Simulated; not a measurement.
Single-point calculation of PtTe₂

System: PtTe₂ (slab, 6 atoms in the cell).
Method: DFT, r2SCAN, dispersion d3bj, plane waves, PAW, PAW set soft_1.

The run did not end well.

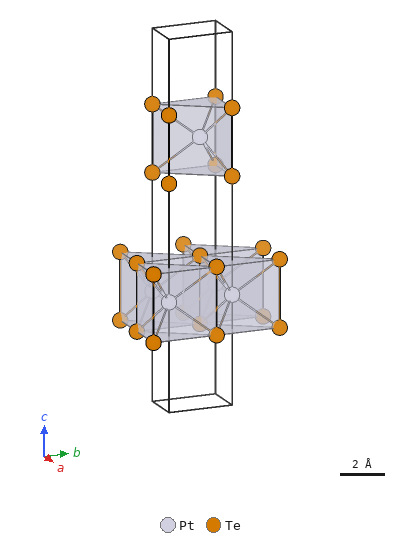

**Figure 1.** The input geometry (polyhedral view of the cell of the calculation, with the vacuum cut short, seen slightly off an axis; polyhedra are completed across the faces of the cell). An atom can appear more than once, as a periodic image.

### Input file
```yaml
crystal:
  lattice:
    - [3.8321013442, 0.0, 0.0]
    - [-1.9160506721, 3.3186971139, 0.0]
    - [0.0, 0.0, 23.791235488]
  atoms:
    - { symbol: Pt, position: [0.0, 0.0, 0.2552540357], spin: 3.0 }
    - { symbol: Te, position: [0.3333333333, 0.6666666667, 0.3213627871], spin: 3.0 }
    - { symbol: Te, position: [0.3333333333, 0.6666666667, 0.1891452843], spin: 2.0 }
    - { symbol: Pt, position: [1.3333333333, 1.6666666667, 0.5505568058], spin: 3.0 }
    - { symbol: Te, position: [1.0, 1.0, 0.6166655572], spin: 2.0 }
    - { symbol: Te, position: [1.0, 1.0, 0.4844480544], spin: 3.0 }
kpoints:
  mp_grid: { grid: [9, 9, 1] }
hamiltonian:
  xc: r2scan
  pseudopotentials: { kind: paw, paw: { folder: soft_1 } }
  dispersion: d3bj
scf:
  occupations: { method: gaussian, width: 0.1 }
output:
  forces: true
  eigenvalues: true
efield:
  axis: 3
  dipole_correction: true
  ramp_width: 0.04
magnetization:
  spin_polarized: true
```

Command:
```bash
dft run input.yaml --threads 1 --pin off --max-ram 3072MiB --backend cpu --events-out ev --progress --plain --runs-dir out
```

### Log
```
Warning: where an SCF of this run starts from atoms to list the orders of its open shells, Pt (sites 0, 3, from 0) starts with 1.00 μB on its 5d shell and 1.00 μB on its 6s shell, in the place of the 3.00 μB that the deck gives it: its open shells can hold no more by Hund's first rule. To start from spheres of the given moment, type scf.initial_density.shell_occupations: []
Warning: where an SCF of this run starts from atoms to list the orders of its open shells, Te (sites 1, 5, from 0) starts with 2.00 μB on its 5p shell, in the place of the 3.00 μB that the deck gives it: its open shells can hold no more by Hund's first rule. To start from spheres of the given moment, type scf.initial_density.shell_occupations: []
Warning: the engine holds no damping parameters fitted to this dispersion correction and functional, so the run takes those fitted to r2scan beside the three-body term, which d3bj leaves out (hamiltonian.dispersion, under Limitations)
Engine: dft, aarch64-unknown-linux-gnu
Pseudopotentials: kind: paw
Pseudopotential: Pt, paw, valence charge 18, recommended cutoff 500 eV (meta_gga), [file]
Pseudopotential: Te, paw, valence charge 16, recommended cutoff 500 eV (meta_gga), [file]
Functional definition: r2SCAN
  parameter k0 = 0.174
  parameter k1 = 0.065
  parameter a1 = 4.9479
  exchange = r2scan_x(k0 = k0, k1 = k1, a1 = a1)
  correlation = r2scan_c
Crystal: 6 atoms, lattice volume = 302.567 Å³
Basis set: ecut = 500 eV, 7581 PW (Γ), exchange–correlation on 120×120×720 points (64 copies of the dense FFT grid, shifted against one another)
Bands: 70, of which v1, the nominal top of the filled ones, is band 50 counted from 1 (49 counted from 0)
Symmetry: 6 space group operations
k-points: 12 of 81 (time reversal used)
Non-local potential: Pt, projectors of the file, l = 0: 3, l = 1: 2, l = 2: 2, l = 3: 1
Non-local potential: Te, projectors of the file, l = 0: 2, l = 1: 2, l = 2: 2, l = 3: 1
PAW form: soft (Blöchl's): semilocal exchange-correlation on the pseudo side does not see the compensation charge
PAW frozen core: Pt, regenerated for the run's functional (the file was generated under x = pbe(κ = 0.804, μ = 0.2195149727645171), c = pbe(β = 0.06672455060314922))
PAW frozen core: Te, regenerated for the run's functional (the file was generated under x = pbe(κ = 0.804, μ = 0.2195149727645171), c = pbe(β = 0.06672455060314922))
PAW one-centre angular grid: Pt, 590 points (default); XC on 160 Gauss nodes
PAW one-centre angular grid: Te, 590 points (default); XC on 160 Gauss nodes
Initial density: superposition of atomic densities (neutral atoms: chi_scale 0, normalization atom)
Starting moments: Σ|m| = 16 μB on 6 of 6 sites
Initial wavefunctions: pseudopotential atomic-orbital guess
Functional: x = r2scan, c = r2scan; τ floored in thin density (d = 2e-4 eV/Å³)
iter 1 solved again at ethr=9.14e-4 eV; its pass at ethr=3.10e-3 eV (dr2=9.14e-1 eV) is discarded
SCF iter   1: F=—  HF=-53052.048461 eV  |F-HF|=—  |Δ(HF+E_count)|=         —  Δρ=3.01e-2 (↑3.01e-2 ↓2.57e-2)  dr2=1.30e0  dr2_τ=1.59e-1  dr2_m=1.79e0  M=3.008 μB ∫|m|=3.017 μB  β_m=0.40  ethr=9.14e-4  p=0.000 e·Å  D=3.01e-9 V/Å  ΔV_dip=-0.00 eV  dr2_dipole=1.76e-8  V_vac-E_F(+/−)=4.54/4.54 eV  ⟨swp⟩=2.8  Hψ=12935  notcnv=0
Mixer restart at iter 1: flushing history
efield: sawtooth ramp at fractional position 0.8829 (placed from the atoms, in the widest stretch of the axis that holds none; the zero of the levels goes with the place), width 0.0400; the density the first Hamiltonian is built on has a dipole p = 0.000 e·Å; the dipole correction subtracts the counter field D = 3.01e-9 V/Å, which shifts the + side's vacuum level by -0.00 eV against the − side's; the planar-averaged density in the ramp window peaks in size at 1.1e-6 e/Å³
eigensolver tolerance schedule calibrated: the retry pair's looser diagonalisation under-reported the residual by θ = 0.30 (0.56/decade); ethr = c·dr2/N_el runs at the constant in force after the calibration composes with the one it found (an armed cap, an earlier calibration), c = 3.2e-3
preconditioner: auto → Resta (q_TF=auto, 2.269 Å⁻¹)  ε∞=2.7  [insulator: Δε(μ)=0.191 eV  Ē_g=10.981 eV  σ=0.100 eV  W_gap=0.60  n_scr=70 (ndim 8)  ℏωp=14.2 eV  f_vac=0.437  D(μ)=2.46/eV (n_scr^D=8)  ε∞_Penn≈2.7  vacuum switching on, ρ_ref=8.7e-3 e/Å³]
spin=Collinear: Resta preconditioning applied to the charge; magnetization (m = ρ↑ − ρ↓) channel mixes plain (no charge-response kernel on spin).
SCF iter   2: F=—  HF=-53053.727544 eV  |F-HF|=—  |Δ(HF+E_count)|=    1.68e0  Δρ=1.77e-2 (↑1.68e-2 ↓1.77e-2)  dr2=4.67e-1  dr2_τ=1.83e-2  dr2_m=6.99e-1  M=2.610 μB ∫|m|=2.617 μB  β_m=0.46  ethr=4.11e-5  p=0.000 e·Å  D=1.70e-5 V/Å  ΔV_dip=-0.00 eV  dr2_dipole=1.41e-6  V_vac-E_F(+/−)=4.70/4.70 eV  ⟨swp⟩=3.3  Hψ=4465  notcnv=0  defer=10  κ⁻¹=1.0e0(r=1)
preconditioner: auto → LDOS  [metal: Δε(μ)=0.041 eV  Ē_g=11.080 eV  σ=0.100 eV  W_gap=0.23  n_scr=70 (ndim 8)  ℏωp=14.2 eV  f_vac=0.437  D(μ)=4.08/eV (n_scr^D=10)]
spin=Collinear: LDOS preconditioning applied to the charge; magnetization (m = ρ↑ − ρ↓) channel mixes plain (no charge-response kernel on spin).
SCF iter   3: F=—  HF=-53056.043347 eV  |F-HF|=—  |Δ(HF+E_count)|=    2.32e0  Δρ=1.12e-2 (↑1.03e-2 ↓1.12e-2)  dr2=3.04e-1  dr2_τ=3.64e-3  dr2_m=2.46e-1  M=1.557 μB ∫|m|=1.586 μB  β_m=0.39  ethr=1.47e-5  p=0.000 e·Å  D=1.37e-5 V/Å  ΔV_dip=-0.00 eV  dr2_dipole=6.54e-9  V_vac-E_F(+/−)=4.59/4.59 eV  ⟨swp⟩=3.0  Hψ=3660  notcnv=0  defer=109  κ⁻¹=1.1e-1(r=2)
SCF iter   4: F=—  HF=-53057.471032 eV  |F-HF|=—  |Δ(HF+E_count)|=    1.43e0  Δρ=2.80e-3 (↑2.80e-3 ↓2.09e-3)  dr2=5.59e-2  dr2_τ=8.25e-4  dr2_m=3.33e-3  M=0.770 μB ∫|m|=0.888 μB  β_m=0.59  ethr=9.59e-6  p=-0.000 e·Å  D=-1.38e-5 V/Å  ΔV_dip=0.00 eV  dr2_dipole=2.78e-6  V_vac-E_F(+/−)=4.25/4.25 eV  ⟨swp⟩=3.0  Hψ=3787  notcnv=0  defer=166  κ⁻¹=3.2e-2(r=3)
SCF iter   5: F=—  HF=-53057.692241 eV  |F-HF|=—  |Δ(HF+E_count)|=         —  Δρ=2.50e-3 (↑2.50e-3 ↓2.11e-3)  dr2=1.10e-2  dr2_τ=1.50e-3  dr2_m=1.07e-2  M=0.272 μB ∫|m|=0.395 μB  β_m=0.38  ethr=1.76e-6  p=-0.000 e·Å  D=-2.62e-5 V/Å  ΔV_dip=0.00 eV  dr2_dipole=2.78e-6  V_vac-E_F(+/−)=4.27/4.27 eV  ⟨swp⟩=3.0  Hψ=3515  notcnv=0  defer=214  κ⁻¹=3.2e-2(r=3)
SCF iter   6: F=—  HF=-53057.678740 eV  |F-HF|=—  |Δ(HF+E_count)|=   1.35e-2  Δρ=1.36e-3 (↑1.36e-3 ↓1.07e-3)  dr2=2.73e-3  dr2_τ=1.37e-4  dr2_m=3.22e-3  M=0.142 μB ∫|m|=0.279 μB  β_m=1.00  ethr=3.49e-7  p=-0.000 e·Å  D=-2.43e-5 V/Å  ΔV_dip=0.00 eV  dr2_dipole=1.47e-6  V_vac-E_F(+/−)=4.25/4.25 eV  ⟨swp⟩=3.0  Hψ=3498  notcnv=0  defer=251  κ⁻¹=1.1e-3(r=4)
SCF iter   7: F=—  HF=-53057.684829 eV  |F-HF|=—  |Δ(HF+E_count)|=   6.09e-3  Δρ=5.97e-4 (↑5.97e-4 ↓4.77e-4)  dr2=6.53e-4  dr2_τ=6.88e-5  dr2_m=6.89e-4  M=0.050 μB ∫|m|=0.093 μB  β_m=0.30  ethr=8.63e-8  p=-0.000 e·Å  D=-1.17e-5 V/Å  ΔV_dip=0.00 eV  dr2_dipole=1.19e-7  V_vac-E_F(+/−)=4.25/4.25 eV  ⟨swp⟩=4.1  Hψ=4451  notcnv=0  defer=255  κ⁻¹=5.0e-4(r=5)
```

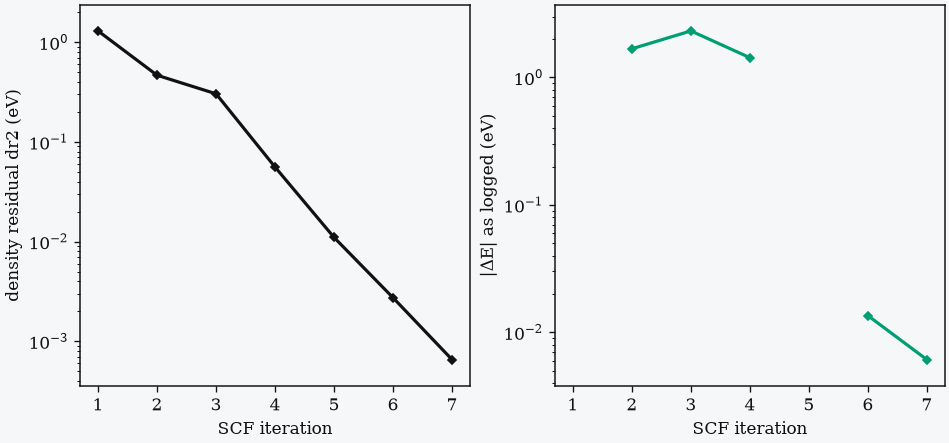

**Figure 2.** Convergence of the self-consistent field: density residual dr2 and size of the energy change against the SCF iteration. The run ended after 7 iterations.

```
Error: SIGTERM received: cancelled by the caller after 7 completed SCF iterations
```

### Outcome

| quantity | value |
| --- | --- |
| outcome | stopped at the time limit |
| hardware | 1 thread of Arm Neoverse V2, 24 GiB of memory available, shared host |
| wall time | 95 s |
| peak memory | 1.3 GiB |

Settings chosen away from the usual ones: hamiltonian.xc set to r2scan (from pbe); magnetization set to {"spin_polarized": true}; basis.ecutwfc removed. The run was cut off by its time limit, so the output is incomplete. Notes on the run: the dispersion correction has no parameters fitted for this combination and takes those fitted for r2SCAN with other terms.
